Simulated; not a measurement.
# Ru: a trial structure relaxed

Where does Ru go from the start given, alpha-boron type (R-3m, No. 166)?

Program: an electronic-structure code. Level of theory: DFT r2SCAN, scalar-relativistic, plane waves, PAW. These are calculated values, not measurements.

## (1) The structure to begin with

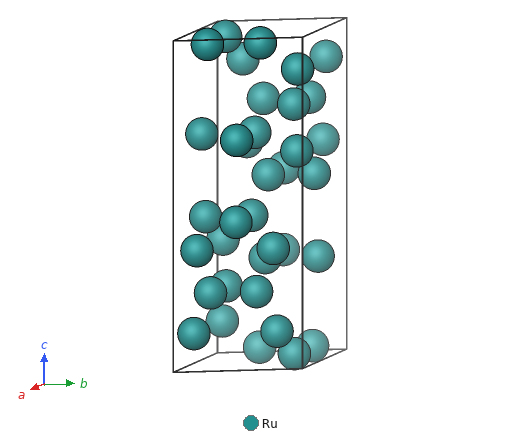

Start, viewed slightly off an axis; ruthenium teal. The cell drawn here is the conventional one.

Structure file:

```xyz
12
Lattice="3.0828 1.7798 5.2573 -3.0828 1.7798 5.2573 0.0000 -3.5597 5.2573" Properties=species:S:1:pos:R:3 pbc="T T T"
Ru   -1.9835    1.1452    3.5434
Ru    0.0000   -2.2904    3.5434
Ru    1.9835    1.1452    3.5434
Ru    1.9835   -1.1452   12.2286
Ru   -1.9835   -1.1452   12.2286
Ru    0.0000    2.2904   12.2286
Ru   -1.2621    0.7287    5.6409
Ru    0.0000   -1.4574    5.6409
Ru    1.2621    0.7287    5.6409
Ru    1.2621   -0.7287   10.1311
Ru   -1.2621   -0.7287   10.1311
Ru    0.0000    1.4574   10.1311
```

## (2) A first look at the start

Contents of input.yaml:

```yaml
crystal:
  lattice:
    - [3.0827604865, 1.7798325967, 5.2573463984]
    - [-3.0827604865, 1.7798325967, 5.2573463984]
    - [0.0, -3.5596651934, 5.2573463984]
  atoms:
    - { symbol: Ru, position: [0.01019, 0.65361, 0.01019] }
    - { symbol: Ru, position: [0.01019, 0.01019, 0.65361] }
    - { symbol: Ru, position: [0.65361, 0.01019, 0.01019] }
    - { symbol: Ru, position: [0.98981, 0.34639, 0.98981] }
    - { symbol: Ru, position: [0.34639, 0.98981, 0.98981] }
    - { symbol: Ru, position: [0.98981, 0.98981, 0.34639] }
    - { symbol: Ru, position: [0.22118, 0.6306, 0.22118] }
    - { symbol: Ru, position: [0.22118, 0.22118, 0.6306] }
    - { symbol: Ru, position: [0.6306, 0.22118, 0.22118] }
    - { symbol: Ru, position: [0.77882, 0.3694, 0.77882] }
    - { symbol: Ru, position: [0.3694, 0.77882, 0.77882] }
    - { symbol: Ru, position: [0.77882, 0.77882, 0.3694] }
basis:
  ecutwfc: 500
kpoints:
  mp_grid: { grid: [6, 6, 6] }
hamiltonian:
  xc: r2scan
scf:
  occupations: { method: gaussian, width: 0.1 }
  lower_state_search: "off"
output:
  forces: true
  stress: true
  eigenvalues: true
```

What it wrote, shortened:

```text
Warning: RAYON_NUM_THREADS=4 ignored (pool sized by the plan → 4); use --threads N
[...]
Pseudopotentials: kind: paw
Pseudopotential: Ru, paw, valence charge 16, recommended cutoff 500 eV (meta_gga), Ru.paw
Functional definition: r2SCAN
[...]
Crystal: 12 atoms, lattice volume = 173.076 Å³
Basis set: ecut = 500 eV, 4423 PW (Γ), exchange–correlation on 192×192×192 points (64 copies of the dense FFT grid, shifted against one another)
Bands: 116, of which v1, the nominal top of the filled ones, is band 96 counted from 1 (95 counted from 0)
Symmetry: 12 space group operations
Space group: R-3m (ITA 166), of the structure as read, at distance tolerance 5.6e-5 Å
k-points: 32 of 216
[...]
SCF iter   1: F=-70658.502436 eV  HF=-70659.552702 eV  |F-HF|=1.05e0  |Δ(HF+E_count)|=         —  Δρ=2.19e-2  dr2=9.58e-1  dr2_τ=5.95e-1  ethr=1.77e-3  ⟨swp⟩=6.3  Hψ=13207  notcnv=0  defer=1
[...]
SCF iter   9: F=-70659.104318 eV  HF=-70659.104318 eV  |F-HF|=2.81e-8  |Δ(HF+E_count)|=   3.26e-7  Δρ=4.26e-6  dr2=2.19e-8  dr2_τ=4.06e-9  ethr=5.21e-11  ⟨swp⟩=11.4  Hψ=18138  notcnv=0
[...]
SCF converged after 9 iterations
Free energy (F): -70659.104318 eV
[...]
E sigma→0 (E₀):  -70659.074095 eV
Entropy (-TS):   -0.060446 eV (-5.037 meV/atom)
Fermi energy:    22.096778 eV
[...]
--- Forces (eV/Å), atoms counted from 1 ---
  atom   1  Ru     6.23621575    -3.60048084    -4.88277315
  atom   2  Ru     0.00000000     7.20096168    -4.88277315
  atom   3  Ru    -6.23621575    -3.60048084    -4.88277315
  atom   4  Ru    -6.23621575     3.60048084     4.88277315
  atom   5  Ru     6.23621575     3.60048084     4.88277315
  atom   6  Ru     0.00000000    -7.20096168     4.88277315
  atom   7  Ru     9.34667722    -5.39630661     2.15394503
  atom   8  Ru    -0.00000000    10.79261322     2.15394503
[...]
--- Stress (GPa, compression-positive) ---
      111.103974       0.000000       0.000000
        0.000000     111.103974      -0.000000
        0.000000      -0.000000     113.385036
  P = ⅓ Tr σ = 111.8643 GPa (1118.643 kbar)
--- Band table (eV; the first three rows and the last of 32) ---
[...]
```

Wall time 22 s (4 threads of an Arm CPU, shared host); peak memory 1.6 GiB.

The probe gives pressure 111.9 GPa, largest force 11.01 eV/Å, gap on this mesh none (metal). With stress or forces this large, a rough relaxation on a coarse mesh goes ahead of the careful one.

## (3) A loose first relaxation

input.yaml: that of step 2 with these lines changed.

```diff
@@ -21,3 +21,3 @@
 kpoints:
-  mp_grid: { grid: [6, 6, 6] }
+  mp_grid: { grid: [3, 3, 3] }
 hamiltonian:
@@ -31 +31,6 @@
   eigenvalues: true
+relax:
+  adjacent_minimum: "off"
+  f_tol: 0.04
+  max_steps: 70
+  cell: { stress_tol: 0.4 }
```

What it wrote:

```text
Warning: RAYON_NUM_THREADS=4 ignored (pool sized by the plan → 4); use --threads N
Engine: dft, aarch64-unknown-linux-gnu
[... 3 set-up lines as earlier in the session ...]
  parameter k0 = 0.174
  parameter k1 = 0.065
  parameter a1 = 4.9479
  exchange = r2scan_x(k0 = k0, k1 = k1, a1 = a1)
  correlation = r2scan_c
Crystal: 12 atoms, lattice volume = 173.076 Å³
Basis set: ecut = 500 eV, 4423 PW (Γ), exchange–correlation on 192×192×192 points (64 copies of the dense FFT grid, shifted against one another)
Bands: 116, of which v1, the nominal top of the filled ones, is band 96 counted from 1 (95 counted from 0)
[... 2 set-up lines as earlier in the session ...]
k-points: 6 of 27
Non-local potential: Ru, projectors of the file, l = 0: 3, l = 1: 2, l = 2: 2, l = 3: 1
PAW form: soft (Blöchl's): semilocal exchange-correlation on the pseudo side does not see the compensation charge
PAW frozen core: Ru, regenerated for the run's functional (the file was generated under x = pbe(κ = 0.804, μ = 0.2195149727645171), c = pbe(β = 0.06672455060314922))
PAW one-centre angular grid: Ru, 590 points (default); XC on 160 Gauss nodes
Initial density: superposition of atomic densities (neutral atoms: chi_scale 0, normalization atom), corrected by the library's trained network
Initial wavefunctions: pseudopotential atomic-orbital guess
Functional: x = r2scan, c = r2scan; τ floored in thin density (d = 2e-4 eV/Å³)
SCF iter   1: F=-70658.630081 eV  HF=-70659.562543 eV  |F-HF|=9.32e-1  |Δ(HF+E_count)|=         —  Δρ=2.10e-2  dr2=8.30e-1  dr2_τ=5.91e-1  ethr=1.77e-3  ⟨swp⟩=6.3  Hψ=2426  notcnv=0
preconditioner: auto → LDOS  [metal: Δε(μ)=0.007 eV  Ē_g=6.652 eV  σ=0.100 eV  W_gap=0.04  n_scr=58 (ndim 8)  ℏωp=27.7 eV  f_vac=0.042  D(μ)=14.55/eV (n_scr^D=168)  β→1.0]
SCF iter   2: F=-70658.884906 eV  HF=-70659.169915 eV  |F-HF|=2.85e-1  |Δ(HF+E_count)|=   3.93e-1  Δρ=1.15e-2  dr2=3.82e-1  dr2_τ=2.90e-2  ethr=4.32e-4  ⟨swp⟩=2.2  Hψ=1457  notcnv=0  defer=68
SCF iter   3: F=-70659.070097 eV  HF=-70659.138557 eV  |F-HF|=6.85e-2  |Δ(HF+E_count)|=   3.14e-2  Δρ=4.60e-3  dr2=8.65e-2  dr2_τ=5.58e-3  ethr=1.99e-4  ⟨swp⟩=2.2  Hψ=1050  notcnv=0  defer=68
SCF iter   4: F=-70659.124784 eV  HF=-70659.124914 eV  |F-HF|=1.30e-4  |Δ(HF+E_count)|=   1.36e-2  Δρ=1.43e-3  dr2=4.07e-3  dr2_τ=4.40e-4  ethr=4.50e-5  ⟨swp⟩=2.0  Hψ=951  notcnv=0  defer=68
SCF iter   5: F=-70659.126798 eV  HF=-70659.126718 eV  |F-HF|=7.94e-5  |Δ(HF+E_count)|=   1.80e-3  Δρ=4.38e-4  dr2=5.43e-4  dr2_τ=1.09e-5  ethr=2.12e-6  ⟨swp⟩=2.2  Hψ=946  notcnv=0  defer=68
SCF iter   6: F=-70659.127140 eV  HF=-70659.127128 eV  |F-HF|=1.18e-5  |Δ(HF+E_count)|=   4.10e-4  Δρ=1.21e-4  dr2=1.79e-5  dr2_τ=1.68e-6  ethr=2.83e-7  ⟨swp⟩=2.2  Hψ=1021  notcnv=0  defer=68
SCF iter   7: F=-70659.126690 eV  HF=-70659.126691 eV  |F-HF|=1.20e-6  |Δ(HF+E_count)|=   4.37e-4  Δρ=3.61e-5  dr2=3.45e-6  dr2_τ=2.55e-7  ethr=9.34e-9  ⟨swp⟩=3.2  Hψ=1383  notcnv=0  defer=68
SCF iter   8: F=-70659.126692 eV  HF=-70659.126692 eV  |F-HF|=5.64e-8  |Δ(HF+E_count)|=   1.03e-6  Δρ=1.31e-5  dr2=3.24e-7  dr2_τ=2.01e-8  ethr=1.80e-9  ⟨swp⟩=2.2  Hψ=999  notcnv=0  defer=68
SCF iter   9: F=-70659.126692 eV  HF=-70659.126692 eV  |F-HF|=1.99e-8  |Δ(HF+E_count)|=   2.88e-7  Δρ=4.96e-6  dr2=6.39e-8  dr2_τ=4.08e-9  ethr=5.21e-11  ⟨swp⟩=11.3  Hψ=3298  notcnv=0
SCF 1 converged in 9 iterations: F = -70659.126692 eV  dr2 = 6.39e-8
relax step   1: F+E_penalty+E_count = -70659.12669230 eV  Δ(F+E_penalty+E_count) = +0.000e0 eV  max|allowed force component| = 1.077e1 eV/Å  Δτ_max = 0.0000 Å  P = +111.893 GPa  Ω = 173.076 Å³  (9 SCF iters, dr2 threshold 1.00e-7 eV, accepted)
[... from here on, the SCF cycles and remarks between the steps are left out ...]
relax step   2: F+E_penalty+E_count = -70674.33727629 eV  Δ(F+E_penalty+E_count) = -1.521e1 eV  max|allowed force component| = 2.641e0 eV/Å  Δτ_max = 0.0857 Å  P = +34.048 GPa  Ω = 197.401 Å³  energy of the carried Pulay correction = -2.078e-2 eV  (8 SCF iters, dr2 threshold 1.20e-6 eV, accepted)
relax step   3: F+E_penalty+E_count = -70676.62671804 eV  Δ(F+E_penalty+E_count) = -2.289e0 eV  max|allowed force component| = 8.342e-1 eV/Å  Δτ_max = 0.0249 Å  P = +11.700 GPa  Ω = 211.182 Å³  energy of the carried Pulay correction = -3.140e-2 eV  (8 SCF iters, dr2 threshold 1.20e-6 eV, accepted)
relax step   4: F+E_penalty+E_count = -70677.00971171 eV  Δ(F+E_penalty+E_count) = -3.830e-1 eV  max|allowed force component| = 1.364e-1 eV/Å  Δτ_max = 0.0169 Å  P = -2.691 GPa  Ω = 224.420 Å³  energy of the carried Pulay correction = -4.091e-2 eV  (8 SCF iters, dr2 threshold 1.20e-6 eV, accepted)
relax step   5: F+E_penalty+E_count = -70677.04242411 eV  Δ(F+E_penalty+E_count) = -3.271e-2 eV  max|allowed force component| = 6.277e-2 eV/Å  Δτ_max = 0.0068 Å  P = +0.202 GPa  Ω = 221.003 Å³  energy of the carried Pulay correction = -3.852e-2 eV  (7 SCF iters, dr2 threshold 1.20e-6 eV, accepted)
relax step   6: F+E_penalty+E_count = -70677.04334753 eV  Δ(F+E_penalty+E_count) = -9.234e-4 eV  max|allowed force component| = 8.510e-3 eV/Å  Δτ_max = 0.0048 Å  P = +0.010 GPa  Ω = 221.296 Å³  energy of the carried Pulay correction = -3.873e-2 eV  (6 SCF iters, dr2 threshold 2.46e-7 eV, accepted)
relax step   7: F+E_penalty+E_count = -70677.08386260 eV  Δ(F+E_penalty+E_count) = -4.052e-2 eV  max|allowed force component| = 7.959e-3 eV/Å  Δτ_max = 0.0000 Å  P = -0.001 GPa  Ω = 221.296 Å³  stress off target by 5.48e-2 GPa  SCF on the basis re-selected at this cell (its energy is not comparable with the rows above)  (6 SCF iters)
basis re-selected at this cell: Δ(F+E_penalty+E_count) = -4.052e-2 eV, ΔP = -0.011 GPa vs the last step (what re-selecting the basis moved, of the pressure what is left beyond the Pulay correction that the steps carried, after the strain that the cell walked since its last selection, with what the two solves' SCF thresholds leave and, on support functions, any second-order correction that the steps lacked; it is no measure of the basis error at this ecutwfc). The dense FFT grid was sized anew with the basis: this SCF ran on 54×54×54 points, the steps before it on 48×48×48, so part of this shift can come from that change (see relax.cell in the input reference). This SCF's stress stands 5.48e-2 GPa from its target on what of the cell is left free (relax.cell.stress_tol is 4.00e-1 GPa) and its largest allowed force component is 7.96e-3 eV/Å (relax.f_tol is 4.00e-2 eV/Å): within both
SCF converged after 6 iterations
Free energy (F): -70677.083863 eV
Harris-Foulkes:  -70677.083863 eV  (|F-HF|=4.07e-10)
Internal energy: -70677.026662 eV  (E = F + TS)
E sigma→0 (E₀):  -70677.055262 eV
Entropy (-TS):   -0.057201 eV (-4.767 meV/atom)
Fermi energy:    15.973111 eV
--- Per-component energies (eV) ---
  E_band       = -2217.449401
  E_kinetic    = 6177.666930
  E_local      = -23598.237052  (includes V_loc(G=0)·N_el)
  E_nonlocal   = 4133.811983
  E_hartree    = 8392.696224
  E_xc         = -2198.817261
  E_vxc        = -3184.615085  (∫ρ·V_xc dr)
  E_paw        = -41756.170304  (= ΣΔE_a)
  E_vpaw       = -2756.221831  (= ΣTr[D̂ρ^β])
  E_aug_tail   = 0.001074  (compensation charges beyond the density's cutoff)
  E_vtau       = 224.745006  (kinetic-family band-sum trace: ∫τ·v_τ [+ j·A + Jᵃ·Aᵃ] dr)
  E_ewald      = -21824.246789
  E_core_change = -3.731467  (= ΣΔE_core)
  E_smearing   = -0.057201  (= −TS)
  E_closure    = -0.000000  (closes the sum)
  Σ components = -70677.083863   (vs F -70677.083863, Δ=0.00e0)
--- Forces (eV/Å), atoms counted from 1 ---
  atom   1  Ru    -0.00686188     0.00396171     0.00021481
  atom   2  Ru    -0.00000000    -0.00792342     0.00021481
  atom   3  Ru     0.00686188     0.00396171     0.00021481
  atom   4  Ru     0.00686188    -0.00396171    -0.00021481
  atom   5  Ru    -0.00686188    -0.00396171    -0.00021481
  atom   6  Ru     0.00000000     0.00792342    -0.00021481
  atom   7  Ru     0.00689227    -0.00397926     0.00782679
  atom   8  Ru     0.00000000     0.00795851     0.00782679
  atom   9  Ru    -0.00689227    -0.00397926     0.00782679
  atom  10  Ru    -0.00689227     0.00397926    -0.00782679
  atom  11  Ru     0.00689227     0.00397926    -0.00782679
  atom  12  Ru    -0.00000000    -0.00795851    -0.00782679
  max |Σ_I F_I| component: 1.39e-17 eV/Å
--- Stress (GPa, compression-positive) ---
       -0.028932      -0.000000      -0.000000
       -0.000000      -0.028932      -0.000000
       -0.000000      -0.000000       0.054847
  P = ⅓ Tr σ = -0.0010 GPa (-0.010 kbar)
--- Band table (eV; the first three rows and the last of 6) ---
  k-point 0: bands = ["-59.3326", "-59.1978", "-59.1978", "-59.0912", "-59.0353", "-59.0225", "-59.0225", "-58.9846", "-58.9261", "-58.9261", "-58.8753", "-58.8753", "-29.6067", "-29.3806", "-29.3806", "-28.9089", "-28.7647", "-28.7527", "-28.6628", "-28.6628", "-28.6542", "-28.6542", "-28.5394", "-28.5394", "-28.5112", "-28.4671", "-28.4301", "-28.4301", "-28.2841", "-28.1451", "-28.1451", "-28.1305", "-28.0839", "-28.0839", "-28.0212", "-28.0051", "-27.9545", "-27.9545", "-27.9436", "-27.9436", "-27.7798", "-27.7798", "-27.6841", "-27.6841", "-27.6617", "-27.6201", "-27.6201", "-27.6022", "8.9852", "9.8752", "10.5309", "11.0164", "11.0164", "11.0526", "11.0526", "11.1689", "11.2808", "11.3854", "11.3854", "11.5825", "11.5825", "11.6381", "11.6886", "11.8542", "11.8542", "12.0798", "12.1366", "12.1366", "12.4743", "12.5465", "12.5465", "12.7173", "12.8388", "12.8452", "13.1501", "13.1501", "13.2084", "13.2084", "13.5640", "14.0965", "14.0965", "14.1265", "14.2629", "14.2641", "14.2641", "14.3513", "14.4238", "14.4238", "15.1120", "15.1120", "15.2254", "15.2254", "15.5284", "15.5284", "15.8718", "16.0191", "16.0191", "16.4429", "16.4429", "17.0055", "17.1356", "17.1356", "17.3250", "17.4864", "17.6297", "17.7715", "17.7839", "17.9235", "17.9235", "18.2370", "18.2370", "18.8493", "18.8493", "18.8535", "18.8535", "19.1560"]
[... 3 lines left out ...]
--- Relaxed structure (6 steps of the walk, 6 accepted, 1 SCFs on fresh bases) ---
  F+E_penalty+E_count = -70677.08386260 eV   max|allowed force component| = 7.959e-3 eV/Å   (the final SCF, on the basis selected at the relaxed cell)
  cell:  # Å, volume = 221.2965 Å³
    - [3.3126361433154132, 1.9125513690704372, 5.821519930368718]
    - [-3.3126361433154132, 1.9125513690704372, 5.821519930368718]
    - [-8.672173607138659e-33, -3.825102738140875, 5.821519930368718]
  atoms:
    - { symbol: Ru, position: [0.018169558510986034, 0.6362784896492408, 0.018169558510986145] }
    - { symbol: Ru, position: [0.018169558510986145, 0.018169558510986145, 0.6362784896492407] }
    - { symbol: Ru, position: [0.6362784896492408, 0.018169558510986034, 0.018169558510986145] }
    - { symbol: Ru, position: [0.9818304414890138, 0.36372151035075934, 0.9818304414890139] }
    - { symbol: Ru, position: [0.36372151035075934, 0.9818304414890138, 0.9818304414890139] }
    - { symbol: Ru, position: [0.9818304414890139, 0.9818304414890139, 0.3637215103507593] }
    - { symbol: Ru, position: [0.23309150793413547, 0.6090536570962156, 0.23309150793413538] }
    - { symbol: Ru, position: [0.23309150793413536, 0.23309150793413536, 0.6090536570962155] }
    - { symbol: Ru, position: [0.6090536570962156, 0.23309150793413547, 0.23309150793413538] }
    - { symbol: Ru, position: [0.7669084920658644, 0.3909463429037844, 0.7669084920658644] }
    - { symbol: Ru, position: [0.3909463429037844, 0.7669084920658644, 0.7669084920658644] }
    - { symbol: Ru, position: [0.7669084920658644, 0.7669084920658644, 0.3909463429037843] }
```

Wall time 43 s (4 threads of an Arm CPU, shared host); peak memory 1.5 GiB.

Relaxation path:

| step | E - E(step 1) (eV/cell) | largest force component (eV/Å) | pressure (GPa) | volume (Å³) |
| --- | --- | --- | --- | --- |
| 1 | 0.0000 | 10.7667 | 111.89 | 173.08 |
| 2 | -15.2106 | 2.6409 | 34.05 | 197.40 |
| 3 | -17.5000 | 0.8342 | 11.70 | 211.18 |
| 4 | -17.8830 | 0.1364 | -2.69 | 224.42 |
| 5 | -17.9157 | 0.0628 | 0.20 | 221.00 |
| 6 | -17.9167 | 0.0085 | 0.01 | 221.30 |
| 7 | -17.9572 | 0.0080 | 0.00 | 221.30 |

Step 1 is the start. Step 7 repeats the geometry before it on a plane-wave basis chosen anew for that cell, so its energy need not be comparable with the rows above.

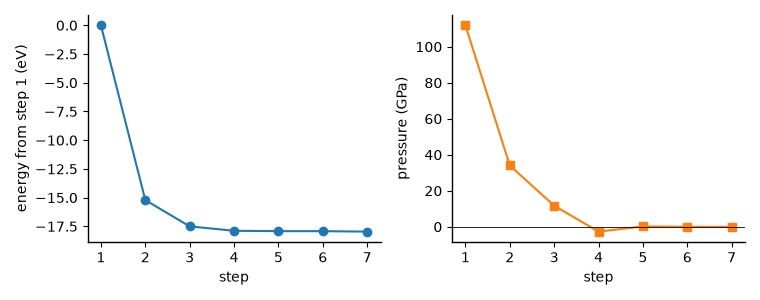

Energy and pressure along the relaxation.

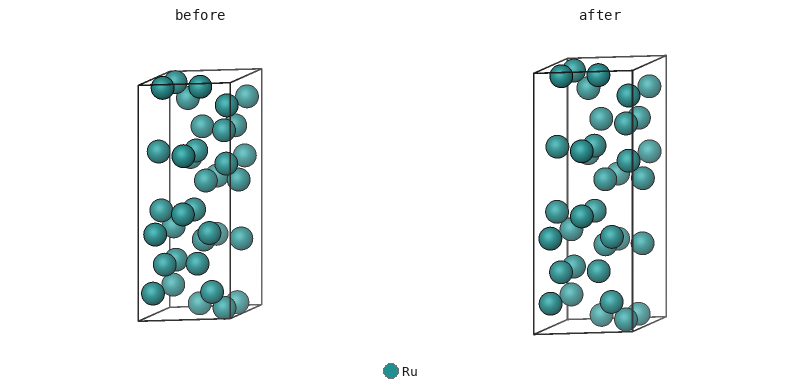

The structure before (left) and after (right) the relaxation, drawn at the same scale.

Lengths and angles in the start's conventional setting:

|  | before | after | change |
| --- | --- | --- | --- |
| a (Å) | 6.166 | 6.625 | +7.5 % |
| b (Å) | 6.166 | 6.625 | +7.5 % |
| c (Å) | 15.772 | 17.465 | +10.7 % |
| volume (Å³/atom) | 14.42 | 18.44 | +27.9 % |
| shortest distance (Å) | 2.095 | 2.204 | +5.2 % |
| space group (0.01 Å) | R-3m | R-3m | same |

Forces and stress were held to the start's 12 operations: a distortion of lower symmetry was not tested.

[end of part 1 of 2]
